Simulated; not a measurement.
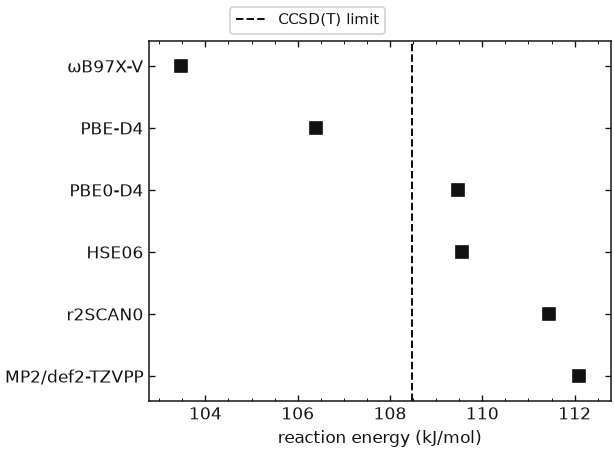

Electronic reaction energy of CH₆BN (CBN) + InHOF₂ ([OH][In]([F])[F]) → CH₃F₂InO (C[O][In]([F])[F]) + BNH₄ (BN) (SMILES in brackets) at several levels (functionals in def2-TZVPP unless a basis is named), isolated molecules at PBE0-D4 triple-zeta geometries, minima by their frequencies, no zero-point or thermal terms. The line is frozen-core CCSD(T) at the basis limit (MP2 extrapolated from triple and quadruple zeta, plus CCSD(T) less MP2 in a smaller set). No dispersion term is added to HSE06 and r2SCAN0. The distance of MP2/def2-TZVPP to the limit includes basis error. Core potentials past Kr.

Q: Which level comes closest to the line (CCSD(T) limit), and which misses most?

A: Closest PBE0-D4 (109.5 kJ/mol), against 108.5 kJ/mol; farthest ωB97X-V (103.5 kJ/mol).

Q: Give the values.

A:
| level | kJ/mol | less CCSD(T) limit |
| --- | --- | --- |
| ωB97X-V | 103.5 | −5.0 |
| PBE-D4 | 106.4 | −2.1 |
| PBE0-D4 | 109.5 | 1.0 |
| HSE06 | 109.6 | 1.1 |
| r2SCAN0 | 111.4 | 3.0 |
| MP2/def2-TZVPP | 112.1 | 3.6 |
| CCSD(T) limit | 108.5 | 0.0 |

Caveats: outer-core shells are correlated without core-valence functions, which makes the correlated values less sure; spin-orbit coupling is left out, and with In it can shift these values; one conformer of each flexible molecule.
